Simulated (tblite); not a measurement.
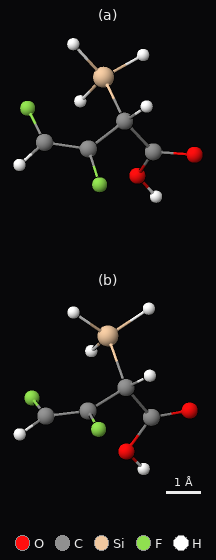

The structure of C4H6F2O2Si before (top) and after (bottom) a relaxation, at one scale.

The picture is a ball-and-stick view, seen at a tilt.

Computed with GFN2-xTB geometry optimisation, gas phase (tblite). 

> Describe what moved and what it gained.

The largest moves after the best rigid fit, 0.93 Å, are those of O and F atoms. Largest moves by element: F 0.93 Å, O 0.93 Å, H 0.63 Å, C 0.31 Å, Si 0.23 Å. Near-neighbour distances that change, for instance: F–Si 2.548 → 2.904 Å, C–Si 1.862 → 1.938 Å, C–O 1.278 → 1.202 Å, H–O 1.017 → 0.970 Å. Among the angles between lasting bonds that change: C–O–H 125.3° → 110.2°, O–C–C 123.7° → 113.1°, O–C–C 115.2° → 124.2°. Among other motions, groups turn about C–C by about 35°, C–C by about 35°. The energy falls by 20.8 kcal/mol in 124 geometry steps. Cost: 1.4 s on 1 thread of Arm Neoverse N1, with other jobs on the host.
